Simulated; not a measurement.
# NaGeCl3 (built on the sites of a database entry of CsGeBr3): phonons up a ladder of methods

Which level is worth its cost for the vibrations of NaGeCl3 (built on the sites of a database entry of CsGeBr3)?

Program: an electronic-structure code. Level of theory: DFT PBEsol, scalar-relativistic, plane waves, PAW, in the first sound run; inputs show where later runs differ. Results are calculated unless marked as measured.

The structure was built from a prototype and need not be the compound's stable phase.

**1. The starting structure**

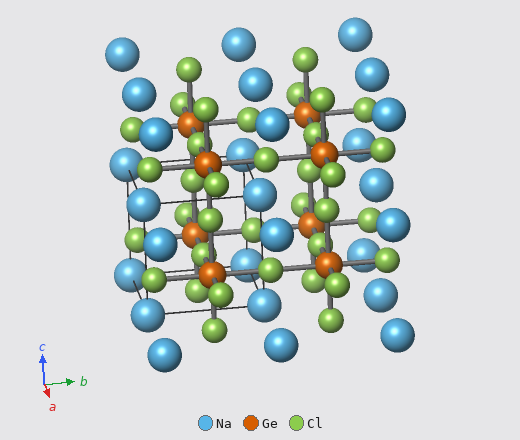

The cell as given, slightly off an axis (sodium blue, germanium orange, chlorine green). 2×2×2 cells are drawn. Some periodic images of atoms are drawn too.

**2. Rough relaxation**

The start is far from rest, so a relaxation with loose tolerances brings it close first.

Contents of input.yaml:

```yaml
crystal:
  lattice:
    - [4.45199, 0.0, 0.0]
    - [0.0, 4.45199, 0.0]
    - [0.0, 0.0, 4.45199]
  atoms:
    - { symbol: Na, position: [0.0, 0.0, 0.0] }
    - { symbol: Ge, position: [0.5, 0.5, 0.5] }
    - { symbol: Cl, position: [0.5, 0.5, 0.0] }
    - { symbol: Cl, position: [0.5, 0.0, 0.5] }
    - { symbol: Cl, position: [0.0, 0.5, 0.5] }
kpoints:
  mp_grid: { grid: [4, 4, 4] }
hamiltonian:
  xc: pbesol
scf:
  occupations: { method: gaussian, width: 0.1 }
output:
  forces: true
  stress: true
  eigenvalues: true
relax:
  adjacent_minimum: "off"
  f_tol: 0.05
  max_steps: 80
  cell: { stress_tol: 0.5 }
```

The run is started by

```sh
$ dft run input.yaml --threads 8 --pin off --max-ram 14336MiB --backend cpu --events-out ev --progress --plain --runs-dir out
```

Numbers of over 12 decimals in the logs are rounded to 6 here.

The program printed:

```text
The last accepted step is kept in <dir> (removed where the run ends without a failure and the disk answers)
Engine: dft, aarch64-unknown-linux-gnu
Pseudopotentials: kind: paw
Pseudopotential: Na, paw, valence charge 9, recommended cutoff 420 eV (normal), Na.paw
Pseudopotential: Ge, paw, valence charge 14, recommended cutoff 420 eV (normal), Ge.paw
[...]
cell:  # Å, volume = 135.8726 Å³
    - [5.140957, 0, 0]
    - [0, 5.140957, 0]
    - [0, 0, 5.140957]
  atoms:
    - { symbol: Na, position: [0, 0, 0] }
    - { symbol: Ge, position: [0.500000, 0.500000, 0.500000] }
    - { symbol: Cl, position: [0.500000, 0.500000, 0] }
    - { symbol: Cl, position: [0.500000, 0, 0.500000] }
    - { symbol: Cl, position: [0, 0.500000, 0.500000] }
[key lines of the parts left out:]
SCF converged after 7 iterations
Free energy (F): -8917.077253 eV
Fermi energy:    4.648885 eV
P = ⅓ Tr σ = 0.1280 GPa (1.280 kbar)
```

Run time: 3.1 s. Hardware: 8 threads of Arm Neoverse V2, shared host; peak memory 0.5 GiB; 17 s of CPU time.

The steps of the relaxation:

```csv
step,energy less that of the first step (eV),largest force component (eV/Å),pressure (GPa),volume (Å³)
1,0.0000,0.0000,28.49,88.24
2,-1.8076,0.0000,15.30,101.78
3,-2.7527,0.0000,5.90,116.65
4,-2.9999,0.0000,1.21,128.39
5,-3.0150,0.0000,-0.04,132.59
6*,-3.0848,0.0000,0.90,132.59
7,-3.0951,0.0000,0.13,135.87
8*,-3.0952,0.0000,0.13,135.87
```

Relaxation steps marked * repeat the geometry before them on a plane-wave basis chosen anew for their cell, so energy and pressure can jump there.

The run keeps the 48 symmetry operations that it works with, so distortions that break them were not tested.

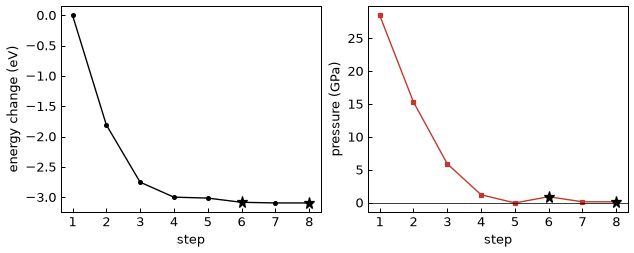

Energy and pressure along the relaxation. Stars mark steps on a basis chosen anew.

```csv
cell as run,before,after,change
a (Å),4.452,5.141,+15.5 %
b (Å),4.452,5.141,+15.5 %
c (Å),4.452,5.141,+15.5 %
volume (Å³/atom),17.65,27.17,+54.0 %
```

Final coordinates:

```cif
data_structure
_symmetry_space_group_name_H-M 'P 1'
_symmetry_Int_Tables_number 1
_cell_length_a 5.1410
_cell_length_b 5.1410
_cell_length_c 5.1410
_cell_angle_alpha 90.000
_cell_angle_beta 90.000
_cell_angle_gamma 90.000
_cell_volume 135.87
loop_
_atom_site_label
_atom_site_type_symbol
_atom_site_fract_x
_atom_site_fract_y
_atom_site_fract_z
_atom_site_occupancy
Na1 Na 0.00000 0.00000 0.00000 1
Ge2 Ge 0.50000 0.50000 0.50000 1
Cl3 Cl 0.50000 0.50000 0.00000 1
Cl4 Cl 0.50000 0.00000 0.50000 1
Cl5 Cl 0.00000 0.50000 0.50000 1
```

A gap read on the k-mesh alone can miss the band edges.

This step gave:

| Property | Result |
| --- | --- |
| pressure | 0.1280 GPa |
| volume per atom | 27.17 Å³ |
| gap on the k-mesh | 0.3839 eV |
| direct gap on mesh | 0.3839 eV |

In this step the volume went from 17.65 to 27.17 Å³/atom.

**3. Relaxation**

The cell and atoms are relaxed, since residual forces and stress would shift the frequencies.

Contents of input.yaml:

```yaml
crystal:
  lattice:
    - [5.1409570536, 0.0, 0.0]
    - [0.0, 5.1409570536, 0.0]
    - [0.0, 0.0, 5.1409570536]
  atoms:
    - { symbol: Na, position: [0.0, 0.0, 0.0] }
    - { symbol: Ge, position: [0.5, 0.5, 0.5] }
    - { symbol: Cl, position: [0.5, 0.5, 0.0] }
    - { symbol: Cl, position: [0.5, 0.0, 0.5] }
    - { symbol: Cl, position: [0.0, 0.5, 0.5] }
kpoints:
  mp_grid: { grid: [6, 6, 6] }
hamiltonian:
  xc: pbesol
scf:
  occupations: { method: gaussian, width: 0.02 }
output:
  forces: true
  stress: true
  eigenvalues: true
  write_density: true
  write_potential: true
  elf: true
  volumetric_format: npy
relax:
  adjacent_minimum: "off"
  f_tol: 0.005
  max_steps: 80
  cell: { stress_tol: 0.05 }
```

The program printed:

```text
[...]
Crystal: 5 atoms, lattice volume = 135.873 Å³
Basis set: ecut = 420 eV, 2601 PW (Γ), exchange–correlation on 72×72×72 points (8 copies of the dense FFT grid, shifted against one another)
Bands: 27, of which v1, the nominal top of the filled ones, is band 22 counted from 1 (21 counted from 0)
Symmetry: 48 space group operations
[...]
k-points: 20 of 216
[...]
SCF iter   1: F=—  HF=-8917.145954 eV  |F-HF|=—  |Δ(HF+E_count)|=         —  Δρ=2.60e-3  dr2=1.09e-2  ethr=1.77e-3  ⟨swp⟩=6.7  Hψ=2405  notcnv=0
[...]
SCF iter   7: F=-8917.139571 eV  HF=-8917.139571 eV  |F-HF|=1.44e-10  |Δ(HF+E_count)|=   1.23e-8  Δρ=6.89e-6  dr2=6.97e-8  ethr=2.27e-10  ⟨swp⟩=10.5  Hψ=3817  notcnv=0
SCF 1 converged in 7 iterations: F = -8917.139571 eV  dr2 = 6.97e-8
[...]
relax step   1: F+E_penalty+E_count = -8917.13957096 eV  Δ(F+E_penalty+E_count) = +0.000e0 eV  max|allowed force component| = 3.813e-29 eV/Å  Δτ_max = 0.0000 Å  P = -0.159 GPa  Ω = 135.873 Å³  (7 SCF iters, dr2 threshold 1.00e-7 eV, accepted)
Crystal: 5 atoms, lattice volume = 135.407 Å³
[...]
SCF iter   5: F=-8917.139903 eV  HF=-8917.139903 eV  |F-HF|=4.13e-9  |Δ(HF+E_count)|=   3.00e-8  Δρ=3.48e-6  dr2=2.83e-8  ethr=1.43e-10  ⟨swp⟩=8.0  Hψ=3467  notcnv=0
SCF 2 converged in 5 iterations: F = -8917.139903 eV  dr2 = 2.83e-8
relax step   2: F+E_penalty+E_count = -8917.13990264 eV  Δ(F+E_penalty+E_count) = -3.317e-4 eV  max|allowed force component| = 7.343e-30 eV/Å  Δτ_max = 0.0000 Å  P = -0.057 GPa  Ω = 135.407 Å³  energy of the carried Pulay correction = +1.764e-5 eV  (5 SCF iters, dr2 threshold 6.28e-8 eV, accepted)
Crystal: 5 atoms, lattice volume = 135.146 Å³
[...]
SCF iter   6: F=-8917.139959 eV  HF=-8917.139959 eV  |F-HF|=1.60e-10  |Δ(HF+E_count)|=   3.64e-9  Δρ=2.67e-7  dr2=7.07e-11  ethr=1.86e-11  ⟨swp⟩=7.0  Hψ=2696  notcnv=0
SCF 3 converged in 6 iterations: F = -8917.139959 eV  dr2 = 7.07e-11
relax step   3: F+E_penalty+E_count = -8917.13995902 eV  Δ(F+E_penalty+E_count) = -5.638e-5 eV  max|allowed force component| = 2.879e-30 eV/Å  Δτ_max = 0.0000 Å  P = +0.000 GPa  Ω = 135.146 Å³  energy of the carried Pulay correction = +2.756e-5 eV  (6 SCF iters, dr2 threshold 8.17e-9 eV, accepted)
[...]
SCF iter   1: F=—  HF=-8917.139958 eV  |F-HF|=—  |Δ(HF+E_count)|=         —  Δρ=2.09e-6  dr2=2.53e-9  ethr=4.06e-7  ⟨swp⟩=3.0  Hψ=3685  notcnv=0
eigensolver tolerance schedule: the retry pair's looser diagonalisation over-reported the residual by 70757.75 of it (diagonalisation noise at an unbounded share of the residual, at the tolerance the schedule requests for it); recorded, not acted on — ethr = c·dr2/N_el stays at c = 1.0e-1
[...]
SCF iter   2: F=—  HF=-8917.139934 eV  |F-HF|=—  |Δ(HF+E_count)|=   2.43e-5  Δρ=1.54e-6  dr2=1.08e-9  ethr=5.74e-12  ⟨swp⟩=3.0  Hψ=1341  notcnv=0
[...]
SCF iter   4: F=-8917.139934 eV  HF=-8917.139934 eV  |F-HF|=1.82e-12  |Δ(HF+E_count)|=  6.73e-11  Δρ=1.38e-7  dr2=1.64e-11  ethr=1.00e-12  ⟨swp⟩=4.6  Hψ=2641  notcnv=0
SCF 4 converged in 4 iterations: F = -8917.139934 eV  dr2 = 1.64e-11
relax step   4: F+E_penalty+E_count = -8917.13993368 eV  Δ(F+E_penalty+E_count) = +2.534e-5 eV  max|allowed force component| = 4.661e-30 eV/Å  Δτ_max = 0.0000 Å  P = +0.000 GPa  Ω = 135.146 Å³  stress off target by 3.60e-4 GPa  SCF on the basis re-selected at this cell (its energy is not comparable with the rows above)  (4 SCF iters)
basis re-selected at this cell: Δ(F+E_penalty+E_count) = +2.534e-5 eV, ΔP = +0.000 GPa vs the last step (what re-selecting the basis moved, of the pressure what is left beyond the Pulay correction that the steps carried, after the strain that the cell walked since its last selection, with what the two solves' SCF thresholds leave and, on support functions, any second-order correction that the steps lacked; it is no m [...]
SCF converged after 4 iterations
Free energy (F): -8917.139934 eV
[...]
Internal energy: -8917.139934 eV  (E = F + TS)
E sigma→0 (E₀):  -8917.139934 eV
Fermi energy:    4.738306 eV
[...]
--- Stress (GPa, compression-positive) ---
        0.000360      -0.000000      -0.000000
       -0.000000       0.000360      -0.000000
       -0.000000      -0.000000       0.000360
  P = ⅓ Tr σ = 0.0004 GPa (0.004 kbar)
--- Band table (eV; the first three rows and the last of 20) ---
  k-point 0: bands = [... 18 lower, 0.7072, 0.7881, 0.7881, 0.7881, 5.4204, 9.4726, 9.4726, 9.4818, ... 1 higher]
  k-point 1: bands = [... 18 lower, 0.6640, 0.7651, 0.7651, 0.8284, 5.7173, 9.0287, 9.2767, 9.4144, ... 1 higher]
  k-point 2: bands = [... 18 lower, 0.5804, 0.7638, 0.7638, 1.3674, 6.4483, 7.1180, 8.5864, 9.4073, ... 1 higher]
  k-point 19: bands = [... 18 lower, 1.3598, 1.3598, 1.3598, 4.5584, 4.9194, 4.9194, 4.9194, 6.3895, ... 1 higher]
--- Relaxed structure (3 steps of the walk, 3 accepted, 1 SCFs on fresh bases) ---
[...]
cell:  # Å, volume = 135.1457 Å³
    - [5.131773, 0, 0]
    - [0, 5.131773, 0.0]
    - [0, 0, 5.131773]
  atoms:
    - { symbol: Na, position: [0, 0, 0] }
    - { symbol: Ge, position: [0.5, 0.5, 0.5] }
    - { symbol: Cl, position: [0.5, 0.5, 0] }
    - { symbol: Cl, position: [0.5, 0, 0.5] }
    - { symbol: Cl, position: [0, 0.5, 0.5] }
```

Wall time 2.5 s (8 threads); peak memory 0.56 GiB.

Step by step:

```csv
step,energy less that of the first step (eV),largest force component (eV/Å),pressure (GPa),volume (Å³)
1,0.0000,0.0000,-0.16,135.87
2,-0.0003,0.0000,-0.06,135.41
3,-0.0004,0.0000,0.00,135.15
4*,-0.0004,0.0000,0.00,135.15
```

Relaxation steps marked * repeat the geometry before them on a plane-wave basis chosen anew for their cell, so energy and pressure can jump there.

The run keeps the 48 symmetry operations that it works with, so distortions that break them were not tested.

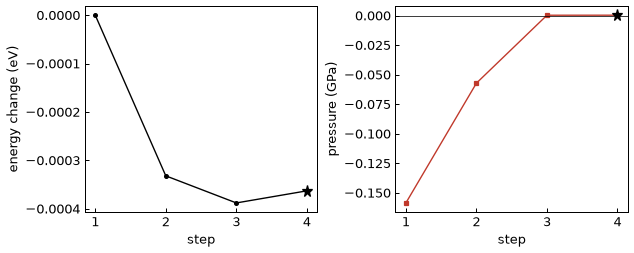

Energy and pressure along the relaxation. Stars mark steps on a basis chosen anew.

```csv
"conventional cell, symmetrised",before,after,change
a (Å),5.141,5.132,-0.2 %
b (Å),5.141,5.132,-0.2 %
c (Å),5.141,5.132,-0.2 %
volume (Å³/atom),27.17,27.03,-0.5 %
```

The relaxed structure:

```xyz
5
Lattice="5.1318 0.0000 0.0000 0.0000 5.1318 0.0000 0.0000 0.0000 5.1318" Properties=species:S:1:pos:R:3 pbc="T T T"
Na    0.0000    0.0000    0.0000
Ge    2.5659    2.5659    2.5659
Cl    2.5659    2.5659    0.0000
Cl    2.5659    0.0000    2.5659
Cl    0.0000    2.5659    2.5659
```

This step gave:

```yaml
pressure: 3.60e-4 GPa
gap_on_the_k_mesh: 0.3610 eV
volume_per_atom: 27.03 Å³
direct_gap_on_mesh: 0.3610 eV
```

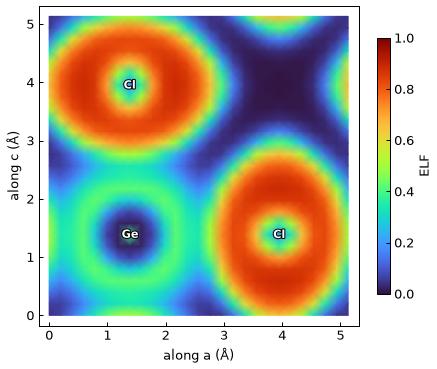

ELF in the ac plane at fractional y = 0.500, with atoms of Ge and Cl within 0.2 Å of it. It is the smooth field of the valence electrons, not physical close to the nuclei. The map starts off the cell's origin, so that atoms lie inside it.

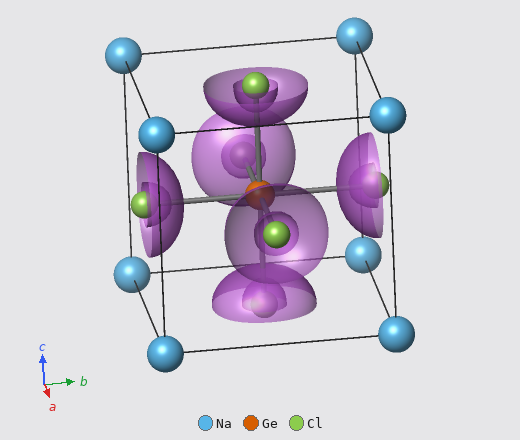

Surface of ELF = 0.81.

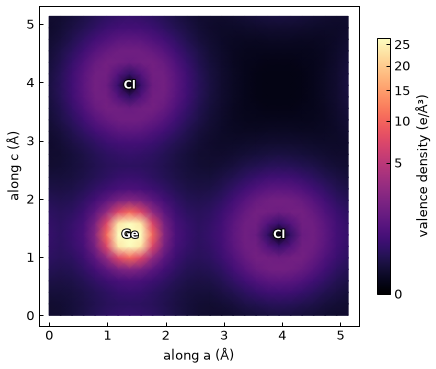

Valence density in the ac plane at fractional y = 0.500, with atoms of Ge and Cl within 0.2 Å of it. It is the smooth field of the valence electrons, not physical close to the nuclei. The map starts off the cell's origin, so that atoms lie inside it. The colour scale is stretched toward low values.

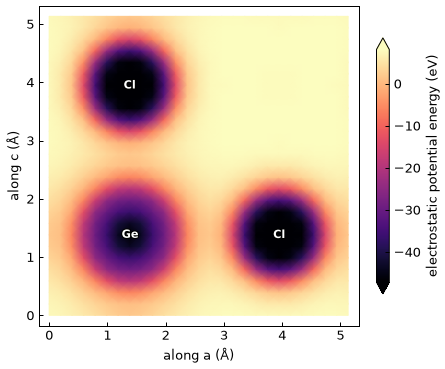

Electrostatic potential energy in the ac plane at fractional y = 0.500, with atoms of Ge and Cl within 0.2 Å of it. With pseudopotentials it is smooth inside the atoms' cores, unlike the true potential. The map starts off the cell's origin, so that atoms lie inside it.

In this step the volume went from 27.17 to 27.03 Å³/atom.

**4. Tight relaxation**

Phonons need a cell at rest on their own settings, so the relaxation is repeated with tight tolerances on forces and stress, using the mesh and the filling of the phonon run that follows.

Contents of input.yaml:

```yaml
crystal:
  lattice:
    - [5.1317725211, 0.0, 0.0]
    - [0.0, 5.1317725211, 0.0]
    - [0.0, 0.0, 5.1317725211]
  atoms:
    - { symbol: Na, position: [0.0, 0.0, 0.0] }
    - { symbol: Ge, position: [0.5, 0.5, 0.5] }
    - { symbol: Cl, position: [0.5, 0.5, 0.0] }
    - { symbol: Cl, position: [0.5, 0.0, 0.5] }
    - { symbol: Cl, position: [0.0, 0.5, 0.5] }
kpoints:
  mp_grid: { grid: [6, 6, 6] }
hamiltonian:
  xc: pbesol
scf:
  occupations: { method: fixed }
output:
  forces: true
  stress: true
  eigenvalues: true
relax:
  adjacent_minimum: "off"
  f_tol: 0.001
  max_steps: 60
  cell: { stress_tol: 0.01 }
```

The program printed:

```text
[...]
Crystal: 5 atoms, lattice volume = 135.146 Å³
Basis set: ecut = 420 eV, 2601 PW (Γ), exchange–correlation on 72×72×72 points (8 copies of the dense FFT grid, shifted against one another)
Bands: 27, of which v1, the nominal top of the filled ones, is band 22 counted from 1 (21 counted from 0)
Symmetry: 48 space group operations
[...]
k-points: 20 of 216
[...]
--- Relaxed structure (1 steps of the walk, 1 accepted, 1 SCFs on fresh bases) ---
[...]
cell:  # Å, volume = 135.1457 Å³
    - [5.1317725211, 0.0, 0.0]
    - [0.0, 5.1317725211, 0.0]
    - [0.0, 0.0, 5.1317725211]
  atoms:
    - { symbol: Na, position: [0.0, 0.0, 0.0] }
    - { symbol: Ge, position: [0.5, 0.5, 0.5] }
    - { symbol: Cl, position: [0.5, 0.5, 0.0] }
    - { symbol: Cl, position: [0.5, 0.0, 0.5] }
    - { symbol: Cl, position: [0.0, 0.5, 0.5] }
[key lines of the parts left out:]
SCF converged after 7 iterations
Free energy (F): -8917.139934 eV
Fermi energy:    4.558395 eV
P = ⅓ Tr σ = 0.0004 GPa (0.004 kbar)
```

The job ended after 1.4 s (8 threads; peak memory 0.54 GiB; 9 s of CPU time).

Little changed from the start: no atom moved by 0.005 Å and no cell edge by 0.1 %.

Numbers from this step:

* pressure: 3.58e-4 GPa

The forces vanish by symmetry and the pressure is 0.000 GPa, within the tolerances set. The cell now holds 27.03 Å³/atom.

(Continued in part 2 of 3.)

[Logs are printed without paths, hosts, clocks, repeated set-up lines and the standing remarks that a program may print on its own settings, such as how far it seeks lower states.]

[Hosts, paths, dates, database ids (printed as entryN), source tags and the programs' standing remarks are cut or masked in the printed files.]
